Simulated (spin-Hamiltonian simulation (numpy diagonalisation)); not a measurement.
# Repolarisation of muonium (4490 MHz)

Computed from the exact levels of a muon and an electron spin that couple to one another. The muon's hyperfine coupling is 4490 MHz, the same in all directions. In the right-hand plot larger points have a larger amplitude, and those under 0.02 are left out.

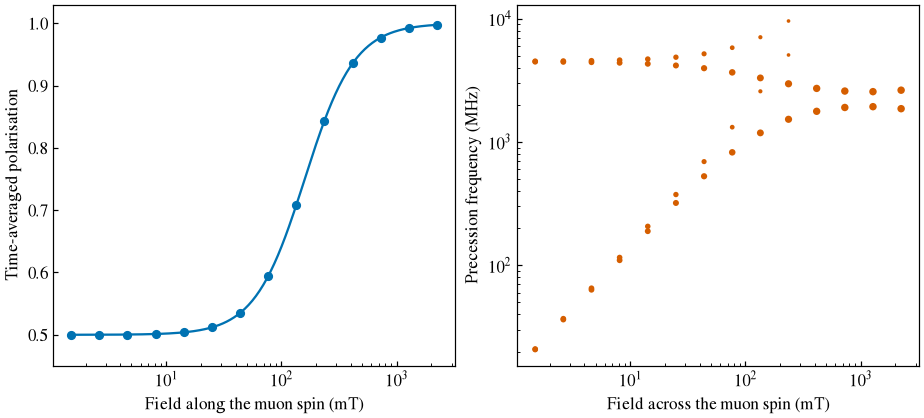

At low field half of the polarisation is lost to oscillations between muon and electron. A field along the spin restores it: P = 1/2 + x²/(2(1 + x²)) with x = B/B₀ (the line). B₀ is the hyperfine coupling over the summed gyromagnetic ratios, 159 mT here, and there P is 0.75. At 2245 mT across the spin two frequencies remain, 1861.1 and 2628.9 MHz; their sum is the hyperfine coupling.
